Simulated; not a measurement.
# Electronic density of states of glassy 41CaO-59Al₂O₃ (mol %)

Glassy 41CaO-59Al₂O₃ (mol %). The cell has 109 atoms. It was melted and quenched with a classical force field, then relaxed with the functional used here. An RPBE calculation by the program (a plane-wave cutoff of 420 eV and the Γ point alone). The curves show what each element contributes.

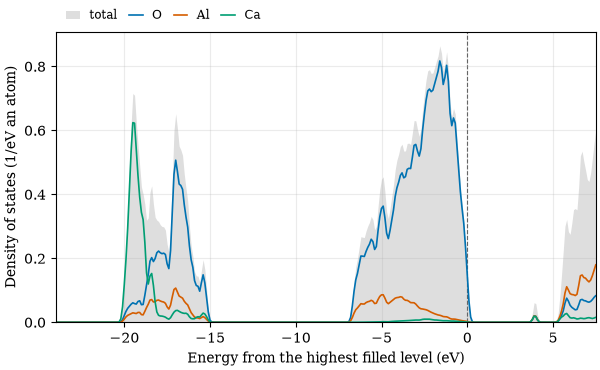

Filled and empty levels are 3.9 eV apart. Only the Γ point was run; other k-points may narrow this a little. The uppermost 1.5 eV of filled states are almost all O p. Above the gap the curves fall short of the total, since atomic orbitals describe the empty states only in part. The lone peak at 3.9 eV is a single level: the Γ point catches only the bottom of that band, and more k-points would fill the empty stretch above it. RPBE as a rule gives too small a gap. Another cell of the same composition would give somewhat different levels, above all at the edges of the gap, where single levels can stand apart from the rest.

Cost of the run (SCF and DOS, RPBE, Ca12Al34O63, 109 atoms, k-mesh 1×1×1, cutoff 420 eV): 25 s of wall time on 4 threads of Arm Neoverse V1, shared host.
